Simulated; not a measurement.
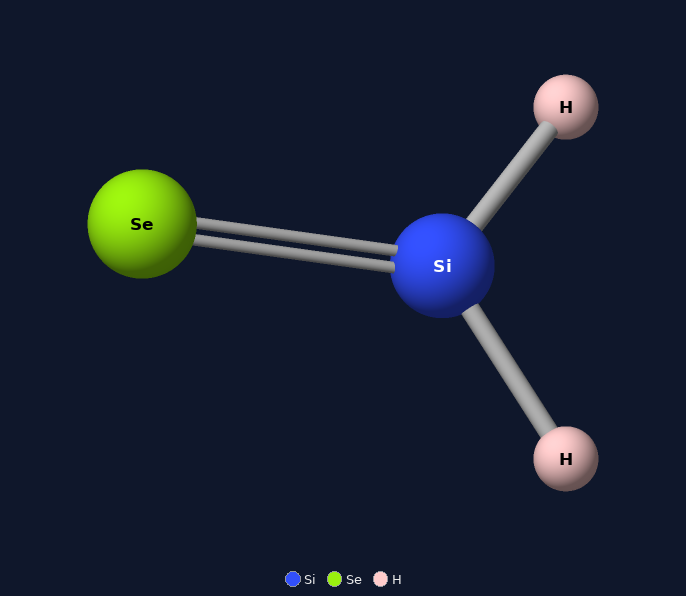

The picture shows a molecular structure as a ball-and-stick model. Multiple sticks mark multiple bonds (one Kekulé form).

Give the formula.

H₂SeSi, 4 atoms: 2 hydrogen, 1 selenium and 1 silicon.

How many bonds of each kind are drawn?

2 Si–H, 1 Se–Si.

What is its SMILES?

[SiH2]=[Se]

Name some functional groups or characteristic bonds that it holds.

Among them: Si–H bond.

More results for the same structure follow; atom numbers are the same in all pictures, views and colours differ. The geometry was computed by an optimisation with PBE0-D4/def2-TZVP. No frequency run is at hand to confirm it as a minimum.

**Shape**

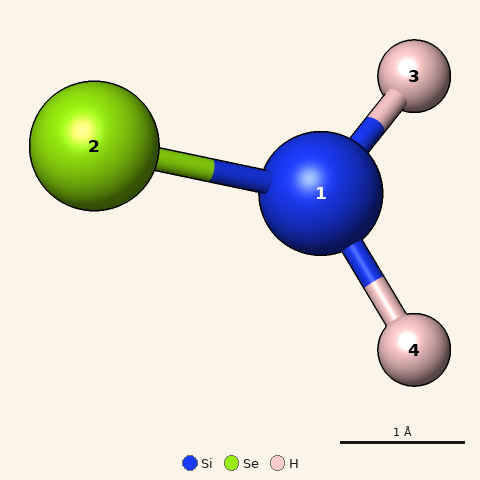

Atoms carry their numbers in the input. No frequency run is at hand to confirm it as a minimum.

What are the angles Se2–Si1–H3, H3–Si1–H4?

```
     angle  degrees
Se2–Si1–H3    125.1
 H3–Si1–H4    109.8
```

**Charges**

The questions are on Mulliken charges. No frequency run is at hand to confirm it as a minimum. Properties computed with RKS PBE0-D4/def2-TZVP.

Give the Mulliken charges atom by atom.

| atom | value (e) |
| --- | --- |
| Si1 | 0.24 |
| Se2 | −0.28 |
| H3 | 0.02 |
| H4 | 0.02 |

**Electronic properties**

No frequency run is at hand to confirm it as a minimum. Method: RKS PBE0-D4/def2-TZVPP.

Computed properties:

- HOMO energy (Kohn–Sham orbital): −6.89 eV
- LUMO energy (Kohn–Sham orbital): −2.71 eV
- HOMO–LUMO gap: 4.18 eV

**Dipole moment**

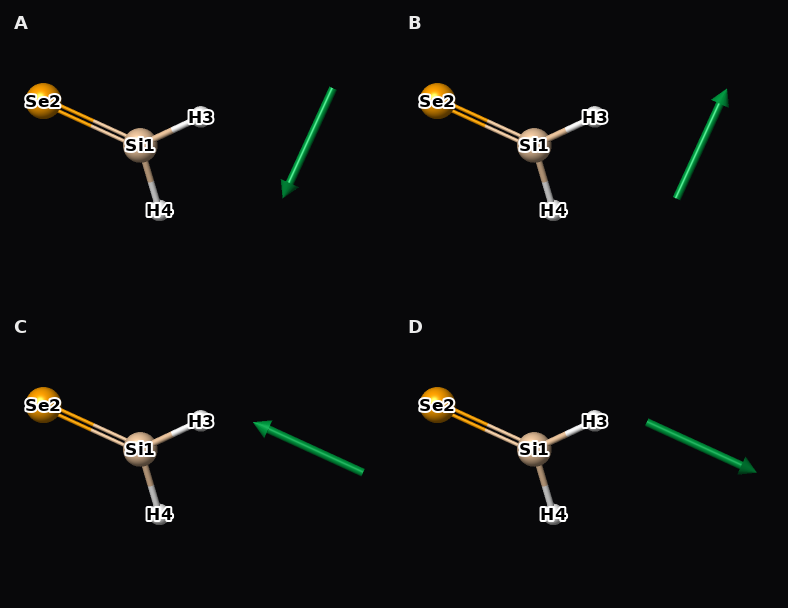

The same molecule four times, each with an arrow. No frequency run is at hand to confirm it as a minimum. Level of theory: RKS PBE0-D4/def2-TZVP.

Which arrow points along the dipole moment, from the negative to the positive end?

D. The dipole moment is 2.42 D; it points from the side of Se2 to the side of H3, H4 (the outermost atoms at the two ends).

Mulliken values depend strongly on the basis set and can even reverse the polarity of a bond.

Wall time of the runs with 4 atoms in the input: PBE0-D4/def2-TZVPP, 1.2 s; PBE0-D4/def2-TZVP relaxation, 7 s; PBE0-D4/def2-TZVP, 7 s. They ran on 2 threads of Arm Neoverse V2. Launch command: `dft run in.yaml --threads 2 --pin off --events-out ev --progress --plain --max-ram 4352MiB`. The times give a sense of scale, and aren't a controlled comparison. The hosts were shared, so the times are rough. The program was a development build.
